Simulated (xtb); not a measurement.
# GFN2-xTB run of C2H6SSi (SMILES C=C([SiH3])S)

Aim: an optimisation with harmonic vibrations of C2H6SSi. 

Program for the calculation: xtb 6.7.1.

1 further run of the same task is left out (it didn't finish).

## Step 1: The molecule

The species is C2H6SSi (10 atoms), meant as a singlet with charge 0. SMILES: `C=C([SiH3])S`. Geometry: a rough force-field guess. This is one conformer, not always the lowest. The run starts from this shape.

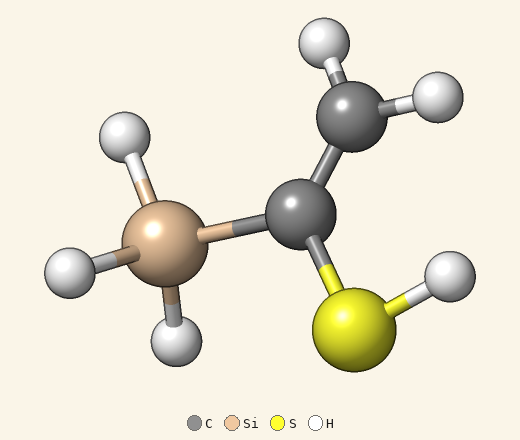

The structure, seen from a chosen angle (carbon grey, silicon light orange, sulfur yellow, hydrogen white).

## Step 2: An optimisation with harmonic vibrations at GFN2-xTB

xtb.inp

```
$chrg 0
$spin 0
$end
```

start.xyz

```xyz
10

C     -0.60450000     1.23760000     0.08310000
C      0.10380000     0.22520000    -0.26510000
Si     0.04310000    -1.39490000     0.62490000
S      1.28420000     0.32450000    -1.61460000
H     -1.34410000     1.23940000     0.89080000
H     -0.61700000     2.23810000    -0.47340000
H      1.43680000    -1.70500000     1.21940000
H     -0.30200000    -2.48070000    -0.27480000
H     -0.89900000    -1.31000000     1.79890000
H      0.98150000     1.57480000    -1.98620000
```

Launch:

```sh
$ xtb --ohess -I xtb.inp --json -- start.xyz > out.txt
```

What it wrote:

```text
* xtb version 6.7.1
[...]
          :  # basis functions                  34          :
[...]
          :  # electrons                        24          :
[...]
          :  Hamiltonian                  GFN2-xTB          :
[...]
          :  net charge                          0          :
          :  unpaired electrons                  0          :
[...]
   *** convergence criteria satisfied after 13 iterations ***
[...]
   *** GEOMETRY OPTIMIZATION CONVERGED AFTER 7 ITERATIONS ***
[...]
   *** convergence criteria satisfied after 3 iterations ***
[...]
         ::                     SUMMARY                     ::
         :::::::::::::::::::::::::::::::::::::::::::::::::::::
         :: total energy             -12.272460301091 Eh    ::
         :: gradient norm              0.000262717559 Eh/a0 ::
         :: HOMO-LUMO gap              3.617811491274 eV    ::
         ::.................................................::
         :: SCC energy               -12.419518619332 Eh    ::
         :: -> isotropic ES            0.016135747864 Eh    ::
         :: -> anisotropic ES          0.004010945819 Eh    ::
         :: -> anisotropic XC          0.007413570455 Eh    ::
         :: -> dispersion             -0.006733622603 Eh    ::
         :: repulsion energy           0.147058318241 Eh    ::
         :: add. restraining           0.000000000000 Eh    ::
         :: total charge               0.000000000000 e     ::
         :::::::::::::::::::::::::::::::::::::::::::::::::::::
[...]
        12        2.0000           -0.3683834             -10.0242 (HOMO)
        13                         -0.2354313              -6.4064 (LUMO)
[...]
     #   Z          covCN         q      C6AA      α(0)
     1   6          2.902    -0.100    30.510     9.057
     2   6          2.829    -0.055    29.357     8.879
     3  14          3.747     0.454    98.104    18.958
     4  16          2.054    -0.264   152.433    20.780
     5   1          0.926     0.032     2.558     2.501
     6   1          0.926     0.030     2.587     2.515
     7   1          0.919    -0.081     4.929     3.472
     8   1          0.919    -0.081     4.933     3.474
     9   1          0.919    -0.096     5.435     3.646
    10   1          0.923     0.160     1.324     1.800
[...]
molecular dipole:
                 x           y           z       tot (Debye)
 q only:       -0.264      -0.095       0.352
   full:       -0.397       0.274       0.310       1.458
molecular quadrupole (traceless):
[...]
 projected vibrational frequencies (cm⁻¹)
eigval :       -0.00    -0.00    -0.00    -0.00     0.00     0.00
eigval :       69.63   191.50   251.17   332.05   343.74   522.89
eigval :      563.82   575.70   669.61   756.47   776.58   780.51
eigval :      794.18   864.81   865.62  1089.43  1404.18  1640.17
eigval :     2272.68  2273.61  2278.71  2382.91  3062.62  3112.45
 reduced masses (amu)
    1:      5.64    2:      4.43    3:      8.02    4:      8.84    5:      9.10    6:      4.44
    7:      1.07    8:      4.95    9:      1.19   10:      2.10   11:      3.03   12:      1.61
[...]
         ::                  THERMODYNAMIC                  ::
         :::::::::::::::::::::::::::::::::::::::::::::::::::::
         :: total free energy         -12.239124348526 Eh   ::
         ::.................................................::
         :: total energy              -12.272460301092 Eh   ::
         :: zero point energy           0.063503990843 Eh   ::
         :: G(RRHO) w/o ZPVE           -0.030168038277 Eh   ::
         :: G(RRHO) contrib.            0.033335952566 Eh   ::
         :::::::::::::::::::::::::::::::::::::::::::::::::::::
[...]
          | TOTAL ENERGY              -12.272460301092 Eh   |
          | TOTAL ENTHALPY            -12.201386794481 Eh   |
          | TOTAL FREE ENERGY         -12.239124348526 Eh   |
          | GRADIENT NORM               0.000262843276 Eh/α |
[...]
```

Standard error:

```text
normal termination of xtb
```

Run time: 0.3 s. Hardware: 1 thread of Arm Neoverse V1, shared host.

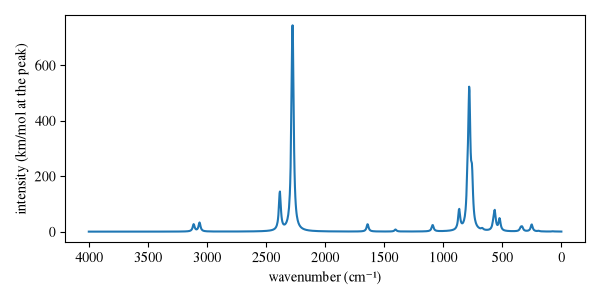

Harmonic infrared spectrum, unscaled, lines broadened by 10 cm⁻¹.

## Step 3: Summary of results

Level: GFN2-xTB.

| quantity | value |
| --- | --- |
| total energy at the end | -12.27246 Eh |
| dipole moment | 1.46 D |
| HOMO energy | -10.02 eV |
| LUMO energy | -6.41 eV |
| HOMO–LUMO gap | 3.62 eV |
| dispersion energy | -17.68 kJ/mol |
| mean polarisability (D4 model) | 75.1 bohr³ |
| lowest harmonic wavenumber | 70 cm⁻¹ |
| highest harmonic wavenumber | 3112 cm⁻¹ |
| zero-point energy | 166.7 kJ/mol |

At the final geometry: Bond lengths: C1–C2 1.326 Å, C2–Si3 1.893 Å, C2–S4 1.769 Å, C1–H5 1.076 Å, C1–H6 1.080 Å, Si3–H7 1.463 Å, Si3–H8 1.463 Å, Si3–H9 1.462 Å, S4–H10 1.337 Å. Some angles: C1–C2–Si3 125.4°, C1–C2–S4 121.5°, Si3–C2–S4 113.1°, C2–C1–H5 120.4°, C2–C1–H6 123.2°, C2–Si3–H7 108.2°, C2–Si3–H8 108.1°, C2–Si3–H9 107.1°, C2–S4–H10 97.0°, H5–C1–H6 116.4°. All 24 modes are real, so the shape is a minimum at this level.
